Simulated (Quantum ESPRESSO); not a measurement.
# Carriers in CeO2 (invented, started as CdI2), part 2 of 7

Aim: where do the bands of CeO2 (invented, started as CdI2) have their extrema, how heavy are electrons and holes, and what Seebeck coefficient follows?

Quantum ESPRESSO 7.5; DFT PBE, scalar-relativistic, plane waves, SSSP efficiency pseudopotentials.

So far, gap on the ground-state mesh (eV): step 2 (a first look on a coarse mesh) 1.22.

## Step 3: Relaxing the structure

Band edges move by tens of meV for each per cent of volume, so cell and ions are relaxed before anything is read from the bands.

relax.in reads:

```
&control
   calculation = 'vc-relax'
   prefix = 'x'
   outdir = './tmp'
   pseudo_dir = './pseudo'
   tprnfor = .true.
   tstress = .true.
   forc_conv_thr = 2.0d-05
   etot_conv_thr = 1.0d-07
   nstep = 40
/
&system
   ibrav = 0
   nat = 3
   ntyp = 2
   ecutwfc = 60.0
   ecutrho = 480.0
   occupations = 'fixed'
   nbnd = 14
/
&electrons
   conv_thr = 1.0d-11
   mixing_beta = 0.7
   electron_maxstep = 100
/
&ions
/
&cell
   press_conv_thr = 0.1
/
ATOMIC_SPECIES
 Ce    140.1160  Ce.upf
 O      15.9990  O.upf
CELL_PARAMETERS angstrom
     3.210261307    0.000000000    0.000000000
    -1.605130654    2.780167845    0.000000000
     0.000000000    0.000000000    5.521170000
ATOMIC_POSITIONS crystal
 Ce     0.000000000   0.000000000   0.000000000
 O      0.333333333   0.666666667   0.237375000
 O      0.666666667   0.333333333   0.762625000
K_POINTS automatic
 9 9 4 0 0 0
```

The run is started by

```console
> OMP_NUM_THREADS=1 mpirun -n 4 pw.x -nk 4 -in relax.in > relax.out
```

Log:

```text
[banner, memory and clock lines left out]
Program PWSCF v.7.5

     file Ce.upf: wavefunction(s)  6S 0P 5D 0D 4F 0F renormalized
     file O.upf: wavefunction(s)  2P renormalized
     Message from routine setup:
     using ibrav=0 with symmetry is DISCOURAGED, use correct ibrav instead

     G-vector sticks info

     bravais-lattice index     =            0
     lattice parameter (alat)  =       6.0665  a.u.
     unit-cell volume          =     332.5363 (a.u.)^3
     number of atoms/cell      =            3
     number of atomic types    =            2
     number of electrons       =        24.00
     number of Kohn-Sham states=           14
     kinetic-energy cutoff     =      60.0000  Ry
     charge density cutoff     =     480.0000  Ry
     scf convergence threshold =      1.0E-11
     mixing beta               =       0.7000
     number of iterations used =            8  plain     mixing
     energy convergence thresh.=      1.0E-07
     force convergence thresh. =      2.0E-05
     press convergence thresh. =      1.0E-01
     Exchange-correlation= SLA  PW   PBX  PBC
                           (   1   4   3   4   0   0   0)
     nstep                     =           40

     celldm(1)=   6.066515  celldm(2)=   0.000000  celldm(3)=   0.000000
     celldm(4)=   0.000000  celldm(5)=   0.000000  celldm(6)=   0.000000

     crystal axes: (cart. coord. in units of alat)
               a(1) = (   1.000000   0.000000   0.000000 )
               a(2) = (  -0.500000   0.866025   0.000000 )
               a(3) = (   0.000000   0.000000   1.719851 )

     reciprocal axes: (cart. coord. in units 2 pi/alat)
               b(1) = (  1.000000  0.577350 -0.000000 )
               b(2) = (  0.000000  1.154701  0.000000 )
               b(3) = (  0.000000 -0.000000  0.581446 )

     PseudoPot. # 1 for Ce read from file:
     ./pseudo/Ce.upf
     Pseudo is Projector augmented-wave + core cor, Zval = 12.0
     Shape of augmentation charge: BESSEL
     Using radial grid of 1102 points,  8 beta functions with:
                l(1) =   0
                l(2) =   0
                l(3) =   1
                l(4) =   1
                l(5) =   2
                l(6) =   2
                l(7) =   3
                l(8) =   3
     Q(r) pseudized with 0 coefficients

     PseudoPot. # 2 for O  read from file:
     ./pseudo/O.upf
     Pseudo is Projector augmented-wave + core cor, Zval =  6.0
     Shape of augmentation charge: BESSEL
     Using radial grid of 1095 points,  4 beta functions with:
                l(1) =   0
                l(2) =   0
                l(3) =   1
                l(4) =   1
     Q(r) pseudized with 0 coefficients

     atomic species   valence    mass     pseudopotential
     Ce               12.00   140.11600     Ce( 1.00)
     O                 6.00    15.99900     O ( 1.00)

     12 Sym. Ops., with inversion, found

   Cartesian axes

     site n.     atom                  positions (alat units)
         1        Ce     tau(   1) = (   0.0000000   0.0000000   0.0000000  )
         2        O      tau(   2) = (  -0.0000000   0.5773503   0.4082495  )
         3        O      tau(   3) = (   0.5000000   0.2886751   1.3116011  )

     number of k points=    43
                       cart. coord. in units 2pi/alat
        k(    1) = (   0.0000000   0.0000000   0.0000000), wk =   0.0061728
        k(    2) = (   0.0000000   0.0000000   0.1453615), wk =   0.0123457
        k(    3) = (   0.0000000   0.0000000  -0.2907229), wk =   0.0061728
        k(    4) = (   0.0000000   0.1283001   0.0000000), wk =   0.0370370
        k(    5) = (   0.0000000   0.1283001   0.1453615), wk =   0.0370370
        k(    6) = (   0.0000000   0.1283001  -0.2907229), wk =   0.0370370
        k(    7) = (   0.0000000   0.2566001   0.0000000), wk =   0.0370370
        k(    8) = (   0.0000000   0.2566001   0.1453615), wk =   0.0370370
        k(    9) = (   0.0000000   0.2566001  -0.2907229), wk =   0.0370370
        k(   10) = (   0.0000000   0.3849002   0.0000000), wk =   0.0370370
        k(   11) = (   0.0000000   0.3849002   0.1453615), wk =   0.0370370
        k(   12) = (   0.0000000   0.3849002  -0.2907229), wk =   0.0370370
        k(   13) = (   0.0000000   0.5132002   0.0000000), wk =   0.0370370
        k(   14) = (   0.0000000   0.5132002   0.1453615), wk =   0.0370370
        k(   15) = (   0.0000000   0.5132002  -0.2907229), wk =   0.0370370
        k(   16) = (   0.1111111   0.1924501   0.0000000), wk =   0.0370370
[...]
Dense  grid:    58993 G-vectors     FFT dimensions: (  45,  45,  75)

     Smooth grid:    20841 G-vectors     FFT dimensions: (  30,  30,  54)

     Initial potential from superposition of free atoms

     starting charge      23.9930, renormalised to      24.0000
     Starting wfcs are   40 randomized atomic wfcs
     Checking if some PAW data can be deallocated...

     per-process dynamical memory:    65.9 Mb

     Self-consistent Calculation

     iteration #  1     ecut=    60.00 Ry     beta= 0.70
     Davidson diagonalization with overlap
     ethr =  1.00E-02,  avg # of iterations =  2.0

     total energy              =    -563.17103670 Ry
     estimated scf accuracy    <       1.74291745 Ry

     iteration #  2     ecut=    60.00 Ry     beta= 0.70
     Davidson diagonalization with overlap
     ethr =  7.26E-03,  avg # of iterations =  7.1

     total energy              =    -558.52233528 Ry
     estimated scf accuracy    <      95.01385756 Ry

     iteration #  3     ecut=    60.00 Ry     beta= 0.70
     Davidson diagonalization with overlap
     ethr =  7.26E-03,  avg # of iterations =  9.8

     total energy              =    -564.64093647 Ry
     estimated scf accuracy    <       1.39468444 Ry

     iteration #  4     ecut=    60.00 Ry     beta= 0.70
     Davidson diagonalization with overlap
     ethr =  5.81E-03,  avg # of iterations =  2.8

     total energy              =    -565.18508441 Ry
     estimated scf accuracy    <       0.31161918 Ry

     iteration #  5     ecut=    60.00 Ry     beta= 0.70
     Davidson diagonalization with overlap
     ethr =  1.30E-03,  avg # of iterations =  8.6

     total energy              =    -565.59523494 Ry
     estimated scf accuracy    <       0.34319479 Ry

     iteration #  6     ecut=    60.00 Ry     beta= 0.70
     Davidson diagonalization with overlap
     ethr =  1.30E-03,  avg # of iterations =  2.1

     total energy              =    -565.57621261 Ry
     estimated scf accuracy    <       0.39925701 Ry

     iteration #  7     ecut=    60.00 Ry     beta= 0.70
     Davidson diagonalization with overlap
[...]
Dense  grid:    73685 G-vectors     FFT dimensions: (  48,  48,  72)

     Smooth grid:    26067 G-vectors     FFT dimensions: (  36,  36,  54)

     Initial potential from superposition of free atoms

     starting charge      23.9930, renormalised to      24.0000
     Starting wfcs are   40 randomized atomic wfcs
     Checking if some PAW data can be deallocated...

     per-process dynamical memory:    73.9 Mb

     Self-consistent Calculation

[...]
c_bands:  1 eigenvalues not converged
     c_bands:  1 eigenvalues not converged
     c_bands:  2 eigenvalues not converged
     c_bands:  1 eigenvalues not converged
     c_bands:  2 eigenvalues not converged
     c_bands:  1 eigenvalues not converged
     c_bands:  1 eigenvalues not converged
     c_bands:  1 eigenvalues not converged
[...]
c_bands:  1 eigenvalues not converged
[...]
total energy              =    -565.78564844 Ry
[...]
iteration # 47     ecut=    60.00 Ry     beta= 0.70
     Davidson diagonalization with overlap
     ethr =  1.00E-13,  avg # of iterations =  1.0

     total energy              =    -565.78564844 Ry
     estimated scf accuracy    <          4.5E-13 Ry

     iteration # 48     ecut=    60.00 Ry     beta= 0.70
     Davidson diagonalization with overlap
     ethr =  1.00E-13,  avg # of iterations =  1.0

     total energy              =    -565.78564844 Ry
     estimated scf accuracy    <          3.0E-13 Ry

     iteration # 49     ecut=    60.00 Ry     beta= 0.70
     Davidson diagonalization with overlap
     ethr =  1.00E-13,  avg # of iterations =  1.0

     total energy              =    -565.78564844 Ry
     estimated scf accuracy    <          4.9E-13 Ry

     iteration # 50     ecut=    60.00 Ry     beta= 0.70
     Davidson diagonalization with overlap
     ethr =  1.00E-13,  avg # of iterations =  1.0

     total energy              =    -565.78564844 Ry
     estimated scf accuracy    <          2.7E-13 Ry

     iteration # 51     ecut=    60.00 Ry     beta= 0.70
     Davidson diagonalization with overlap
     ethr =  1.00E-13,  avg # of iterations =  1.0

     total energy              =    -565.78564844 Ry
     estimated scf accuracy    <          3.2E-13 Ry

     iteration # 52     ecut=    60.00 Ry     beta= 0.70
     Davidson diagonalization with overlap
     ethr =  1.00E-13,  avg # of iterations =  1.0

     total energy              =    -565.78564844 Ry
     estimated scf accuracy    <          3.5E-13 Ry

     iteration # 53     ecut=    60.00 Ry     beta= 0.70
     Davidson diagonalization with overlap
     ethr =  1.00E-13,  avg # of iterations =  1.0

     total energy              =    -565.78564844 Ry
     estimated scf accuracy    <          3.2E-13 Ry

     iteration # 54     ecut=    60.00 Ry     beta= 0.70
     Davidson diagonalization with overlap
     ethr =  1.00E-13,  avg # of iterations =  1.0

     End of self-consistent calculation

[...]
k =-0.0000-0.0000-0.2964 (  3326 PWs)   bands (ev):

[...]
k =-0.0000 0.1137 0.0000 (  3279 PWs)   bands (ev):

[...]
k =-0.0000 0.1137 0.1482 (  3269 PWs)   bands (ev):

[...]
k =-0.0000 0.2275 0.0000 (  3265 PWs)   bands (ev):

[...]
k =-0.0000 0.2275 0.1482 (  3270 PWs)   bands (ev):

[...]
k =-0.0000 0.3412 0.0000 (  3252 PWs)   bands (ev):

[...]
k =-0.0000 0.3412 0.1482 (  3250 PWs)   bands (ev):

[...]
k =-0.0000 0.4549 0.0000 (  3240 PWs)   bands (ev):

[...]
k =-0.0000 0.4549 0.1482 (  3244 PWs)   bands (ev):

[...]
k =-0.0000 0.4549-0.2964 (  3260 PWs)   bands (ev):

[...]
k = 0.0985 0.1706-0.2964 (  3258 PWs)   bands (ev):

[...]
k = 0.0985 0.2843-0.2964 (  3258 PWs)   bands (ev):

[...]
k = 0.0985 0.3981-0.2964 (  3252 PWs)   bands (ev):

[...]
k = 0.0985 0.5118 0.0000 (  3256 PWs)   bands (ev):

[...]
k = 0.0985 0.5118 0.1482 (  3249 PWs)   bands (ev):

[...]
k = 0.0985 0.5118-0.2964 (  3244 PWs)   bands (ev):

[...]
k = 0.1970 0.3412 0.0000 (  3250 PWs)   bands (ev):

[...]
k = 0.1970 0.3412 0.1482 (  3256 PWs)   bands (ev):

[...]
k = 0.1970 0.3412-0.2964 (  3256 PWs)   bands (ev):

[...]
k = 0.1970 0.4549 0.0000 (  3262 PWs)   bands (ev):

[...]
k = 0.1970 0.4549 0.1482 (  3257 PWs)   bands (ev):

[...]
k = 0.1970 0.4549-0.2964 (  3244 PWs)   bands (ev):

[...]
k = 0.2955 0.5118 0.0000 (  3252 PWs)   bands (ev):

[...]
k = 0.2955 0.5118 0.1482 (  3261 PWs)   bands (ev):

[...]
k = 0.2955 0.5118-0.2964 (  3252 PWs)   bands (ev):

   -27.4742 -13.1823 -13.1823 -10.3016  -8.1724  -8.1724   2.9389   3.4225
[...]
k =-0.0000 0.1137-0.1482 (  3269 PWs)   bands (ev):

   -27.7231 -12.4554 -11.7258  -9.9131  -9.2018  -8.2931   1.7029   1.7895
[...]
k =-0.0000 0.2275-0.1482 (  3270 PWs)   bands (ev):

   -27.6521 -12.7432 -12.1365 -10.0454  -9.0132  -8.0756   2.0943   2.3340
[...]
k =-0.0000 0.3412-0.1482 (  3250 PWs)   bands (ev):

   -27.5690 -13.4628 -11.7654 -10.1886  -9.6492  -7.3869   2.2202   2.4972
     3.2657   3.6285   4.1427   4.2960   6.8229   6.8476

          k =-0.0000 0.4549-0.1482 (  3244 PWs)   bands (ev):

   -27.5135 -13.8621 -11.3247 -10.2784 -10.2561  -6.9977   1.9562   2.7148
     3.8801   3.9301   4.2113   4.2379   6.8217   6.8437

          k =-0.0985 0.2843-0.1482 (  3259 PWs)   bands (ev):

   -27.5965 -13.1341 -12.1160 -10.2661  -8.9877  -7.8201   2.4198   2.4961
     2.8520   3.5413   4.0056   4.3132   6.8004   6.8728

          k =-0.0985 0.3981-0.1482 (  3260 PWs)   bands (ev):

   -27.5267 -13.6447 -11.9086 -10.3750  -9.4400  -7.3123   2.2295   2.7751
     3.5124   3.7705   4.1149   4.3173   6.8357   6.8743

          k =-0.1970 0.4549-0.1482 (  3257 PWs)   bands (ev):

   -27.4892 -13.5587 -12.5663 -10.3392  -8.8265  -7.6165   2.5745   3.2118
     3.4659   3.9112   3.9592   4.2064   6.8679   6.9127

     highest occupied, lowest unoccupied level (ev):     4.3769    6.6758

!    total energy              =    -565.78564844 Ry
     total all-electron energy =      -783.479433 Ry
     estimated scf accuracy    <          5.3E-14 Ry

     The total energy is the sum of the following terms:
     one-electron contribution =     -80.08606447 Ry
     hartree contribution      =      53.72421880 Ry
     xc contribution           =     -28.67730274 Ry
     ewald contribution        =     -86.94479181 Ry
     one-center paw contrib.   =    -423.80170823 Ry

     convergence has been achieved in  54 iterations

     Forces acting on atoms (cartesian axes, Ry/au):

     atom    1 type  1   force =     0.00000000    0.00000000    0.00000000
     atom    2 type  2   force =    -0.00000000    0.00000000   -0.00003935
     atom    3 type  2   force =     0.00000000    0.00000000    0.00003935

     Total force =     0.000056     Total SCF correction =     0.000000

     Computing stress (Cartesian axis) and pressure

          total   stress  (Ry/bohr**3)                   (kbar)     P=       -1.21
  -0.00000932  -0.00000000  -0.00000000           -1.37       -0.00       -0.00
  -0.00000000  -0.00000932  -0.00000000           -0.00       -1.37       -0.00
  -0.00000000  -0.00000000  -0.00000599           -0.00       -0.00       -0.88

     XML data file, charge density, pseudopotentials, collected wavefunctions
```

The job ended after 13 min (4 MPI ranks of Arm Neoverse V2, shared host; peak memory 0.27 GiB; 51 min of CPU time).

Relaxation path:

```
step  energy less that of the first step (eV)  largest force (eV/Å)  volume (Å³)
   1                                   0.0000                2.0445        49.28
   2                                  -1.0384                2.2718        52.96
   3                                  -1.9118                1.3060        55.19
   4                                  -2.0430                0.6069        54.45
   5                                  -2.0687                0.2182        53.48
   6                                  -2.0719                0.0895        53.13
   7                                  -2.0729                0.0682        53.15
   8                                  -2.0740                0.0553        53.27
   9                                  -2.0756                0.0426        53.48
  10                                  -2.0780                0.0284        53.85
  11                                  -2.0811                0.0119        54.43
  12                                  -2.0850                0.0068        55.35
  13                                  -2.0892                0.0255        56.78
  14                                  -2.0925                0.0372        58.98
  15                                  -2.0933                0.0176        60.21
  16                                  -2.0936                0.0033        61.02
  17                                  -2.0936                0.0001        61.35
  18                                  -2.0936                0.0006        61.45
  19                                  -2.0936                0.0005        61.52
  20                                  -2.0936                0.0002        61.52
  21                                  -2.1026                0.0010        61.52
```

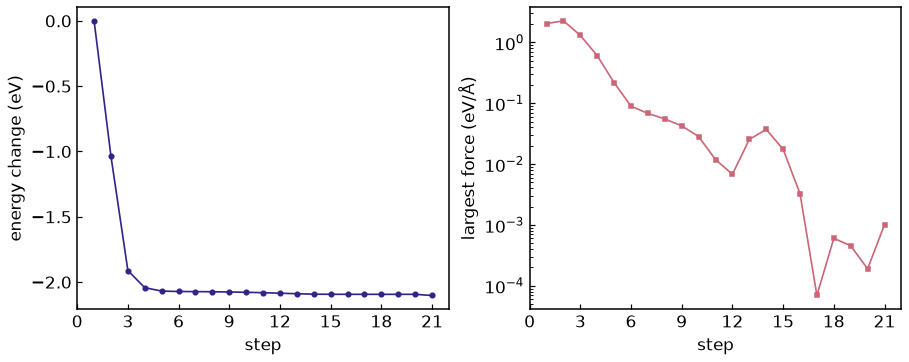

Energy and largest force along the relaxation.

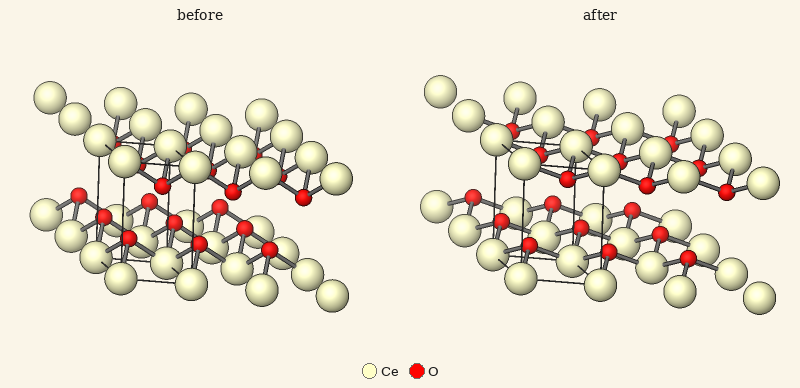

Before and after, at one scale. Bonds to atoms that aren't drawn are left out.

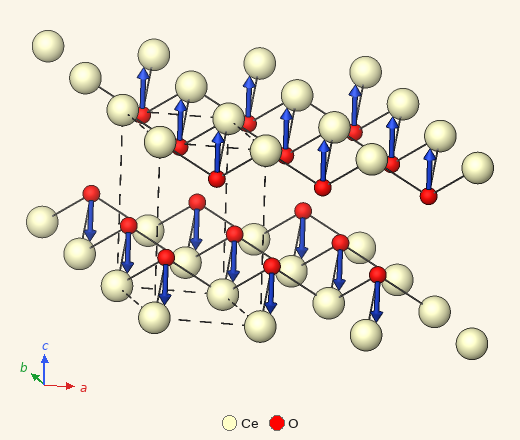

Displacements in the relaxation, exaggerated, measured against the changing cell; the longest in the cell stands for 0.38 Å. Bonds to atoms that aren't drawn are left out. 3×3×1 cells are drawn. Some periodic images of atoms are drawn too.

```
     cell as run  before  after   change
           a (Å)   3.210  3.621  +12.8 %
           b (Å)   3.210  3.621  +12.8 %
           c (Å)   5.521  5.416   -1.9 %
volume (Å³/atom)   16.43  20.51  +24.8 %
```

The atoms that moved most (Å, as changes of fractional coordinates times the final cell):

```
atom     dx     dy      dz  length
  O3  0.000  0.000   0.380   0.380
  O2  0.000  0.000  -0.380   0.380
```

The relaxed structure:

```cif
data_structure
_symmetry_space_group_name_H-M 'P 1'
_symmetry_Int_Tables_number 1
_cell_length_a 3.6215
_cell_length_b 3.6215
_cell_length_c 5.4161
_cell_angle_alpha 90.000
_cell_angle_beta 90.000
_cell_angle_gamma 120.000
_cell_volume 61.52
loop_
_atom_site_label
_atom_site_type_symbol
_atom_site_fract_x
_atom_site_fract_y
_atom_site_fract_z
_atom_site_occupancy
Ce1 Ce 0.00000 0.00000 0.00000 1
O2 O 0.33333 0.66667 0.16721 1
O3 O 0.66667 0.33333 0.83279 1
```

This step gave:

```yaml
free_energy: -7697.9059 eV
energy_per_atom: -2565.9686 eV
volume_per_atom: 20.51 Å³
pressure: -0.1207 GPa
gap_on_the_ground_state_mesh: 2.299 eV
```

The relaxation ends with a largest force of 0.0010 eV/Å.

[end of part 2 of 7]

[Launcher and loader lines and one remark on files are left out of these logs.]

[Logs are printed without paths, hosts, clocks, repeated set-up lines and the standing remarks that a program may print on its own settings, such as how far it seeks lower states.]

[Hosts, paths, dates, database ids (printed as entryN), source tags and the programs' standing remarks are cut or masked in the printed files.]
